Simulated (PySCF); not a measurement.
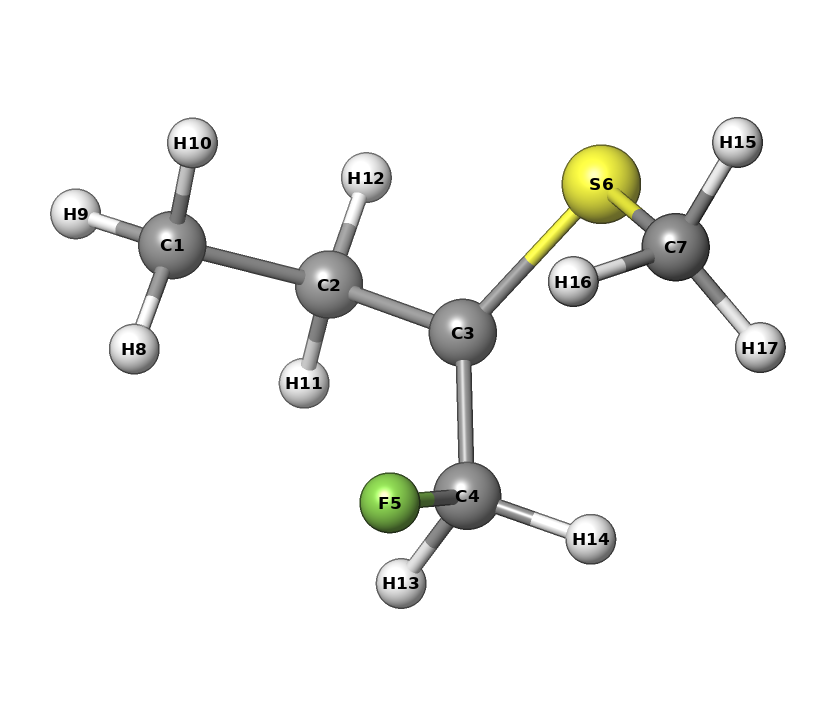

State: neutral, doublet. The geometry was computed by an optimisation with GFN2-xTB. No frequency run is at hand to confirm it as a minimum. Level of theory: UKS B3LYP, pcH-1 on C F H S, non-relativistic (PySCF 2.14.0).

Give the isotropic hyperfine couplings (Fermi-contact term alone) of C1, C2, C3, C4, F5, S6, C7, H8, H9, H10, H11, H12, H13, H14, H15, H16, H17.

```json
{"atom": "C1", "isotope": "13C", "a_iso (MHz)": "59.7"}
{"atom": "C2", "isotope": "13C", "a_iso (MHz)": "−21.4"}
{"atom": "C3", "isotope": "13C", "a_iso (MHz)": "81.1"}
{"atom": "C4", "isotope": "13C", "a_iso (MHz)": "−20.8"}
{"atom": "F5", "isotope": "19F", "a_iso (MHz)": "344.1"}
{"atom": "S6", "isotope": "33S", "a_iso (MHz)": "10.7"}
{"atom": "C7", "isotope": "13C", "a_iso (MHz)": "12.7"}
{"atom": "H8", "isotope": "1H", "a_iso (MHz)": "−2.1"}
{"atom": "H9", "isotope": "1H", "a_iso (MHz)": "13.6"}
{"atom": "H10", "isotope": "1H", "a_iso (MHz)": "−3.6"}
{"atom": "H11", "isotope": "1H", "a_iso (MHz)": "32.0"}
{"atom": "H12", "isotope": "1H", "a_iso (MHz)": "15.1"}
{"atom": "H13", "isotope": "1H", "a_iso (MHz)": "7.9"}
{"atom": "H14", "isotope": "1H", "a_iso (MHz)": "21.8"}
{"atom": "H15", "isotope": "1H", "a_iso (MHz)": "6.5"}
{"atom": "H16", "isotope": "1H", "a_iso (MHz)": "7.1"}
{"atom": "H17", "isotope": "1H", "a_iso (MHz)": "16.4"}
```

Run time: the PySCF run behind this (17 atoms in its input) took 2.3 min of wall time on one thread of Arm Neoverse N1, with a peak memory of 1 GiB. The host was shared with other jobs, which can slow a run.
